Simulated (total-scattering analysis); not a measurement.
# Pair distribution function of carbon tetrachloride

Carbon tetrachloride at 295 K, in a periodic box of 80 atoms; ab initio molecular dynamics, DFT, LDA, Gaussian and plane waves, DZVP-MOLOPT-SR basis, GTH potentials, 300 Ry, CSVR thermostat, no spin, fixed volume, run in CP2K. The density is 1.59 g/cm³. All curves are averages over 0.7 ps. Such a short run of a small cell gives bond lengths well, but not slow rearrangements or the number of rare bonds. It starts from the last frame of a classical run.

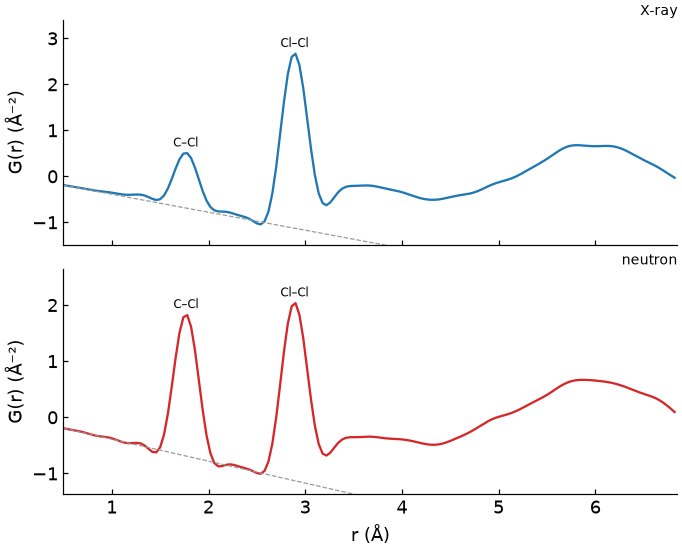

In the X-ray curve the peak at 1.76 Å comes mainly from C–Cl pairs and that at 2.89 Å from Cl–Cl pairs. In the neutron curve the peak at 1.77 Å comes mainly from C–Cl pairs and that at 2.89 Å from Cl–Cl pairs. X-rays bring out Cl–Cl (84 % of their weight at Q = 0, 73 % for neutrons), neutrons C–Cl (25 % against 15 %). At small r no two atoms meet, and G(r) follows −4πρ₀r (dashed) with ρ₀ = 0.0311 atoms per Å³. Measured curves are checked by that slope. The curves include the broadening of a measurement up to Q = 20 Å⁻¹ with a Lorch window.

Unless a measurement is named, the values are calculated.

Run time: 1.5 h on 8 MPI ranks of AMD EPYC (Zen 3), shared host (CP2K, dynamics, LDA, CCl4, 80 atoms, basis DZVP).
